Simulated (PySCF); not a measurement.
# C7H8OSi: what the fields show

```xyz
17

C     0.5219    2.0092   -0.3578
C     0.3910    0.5281   -0.0444
C     0.1238   -0.5779   -0.8542
C     0.0540   -1.8331   -0.2503
C     0.2544   -1.9898    1.1277
C     0.5385   -0.8895    1.9353
C     0.6079    0.3715    1.3415
O     0.0943    3.1779    2.4846
Si    0.9918    2.1937    1.4862
H    -0.8529    3.0125    2.5071
H     2.3992    2.5784    1.7789
H     1.2805    2.2579   -1.1175
H    -0.4287    2.4790   -0.6609
H    -0.0354   -0.4682   -1.9302
H    -0.1624   -2.7136   -0.8612
H     0.1925   -2.9885    1.5676
H     0.7055   -1.0240    3.0077
```

Geometry: PBE0-D3(BJ)/def2-SVP.

The calculation used PySCF 2.14.0, Gaussian-basis quantum chemistry of an isolated molecule with PySCF, energy and nuclear gradient, functional PBE0.

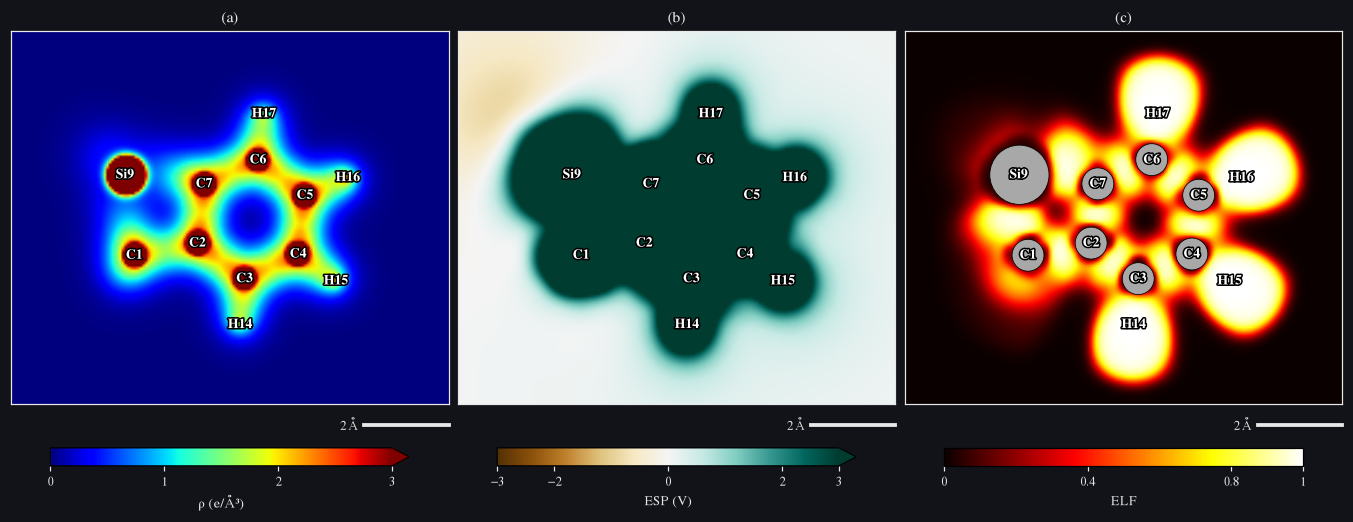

Figure 1. (a) total electron density; (b) electrostatic potential; (c) electron localisation function on the plane of atoms C2, C1 and Si9. Grey discs cover the atomic cores in the ELF map.

Q: Read the bonding off the picture.

A: The plane passes through C, Si and H nuclei. C–C (1.39 Å): ρ is about 2.1 e/Å³ halfway; the ELF peaks at about 0.95 between the atoms; a covalent bond. C–Si (1.87 Å): ρ is about 0.92 e/Å³ halfway; the ELF peaks at about 0.95 between the atoms: a covalent bond. C–C (1.52 Å): the density is about 1.6 e/Å³ at the midpoint; the ELF peaks at about 0.95 between the atoms: a covalent bond. C–Si (1.91 Å): ρ at the midpoint is about 0.91 e/Å³; the ELF peaks at about 0.95 between the atoms (a shared electron pair). C–H (1.09 Å): the density is about 2 e/Å³ at the midpoint; the ELF climbs to about 1 towards the hydrogen, as it does in any bond to H: an ordinary covalent bond to hydrogen. In this plane, outside the dense part of the molecule, the potential is most negative (−0.8 V) near O8, which lies off the plane.

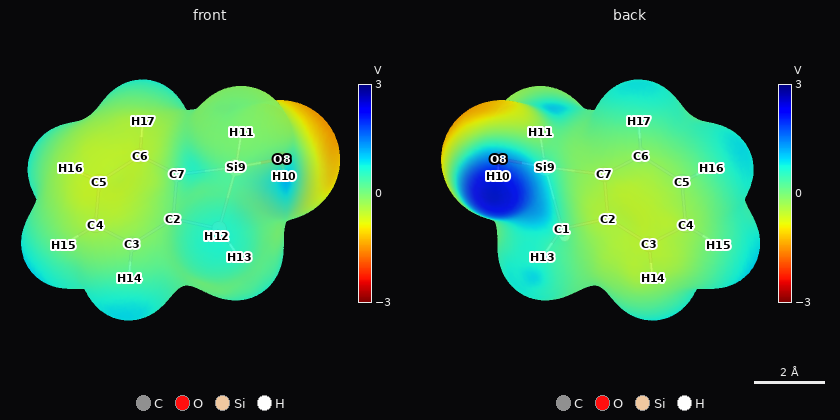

Figure 2. The electrostatic potential painted on the density surface at 0.002 e/bohr³, seen from the front and from behind; the colour scale runs from red (negative) to blue (positive).

Q: Where is the surface potential most negative and most positive?

A: The most negative region (about −1.4 V) lies over O8, the most positive (about +2.5 V) over H10. O8 is a likely acceptor of a hydrogen bond.

Timing: the PySCF run behind this (17 atoms in its input) took 23 s on 8 threads of Intel Xeon Platinum 8488C (Sapphire Rapids). The host was shared with other jobs, which can slow a run.
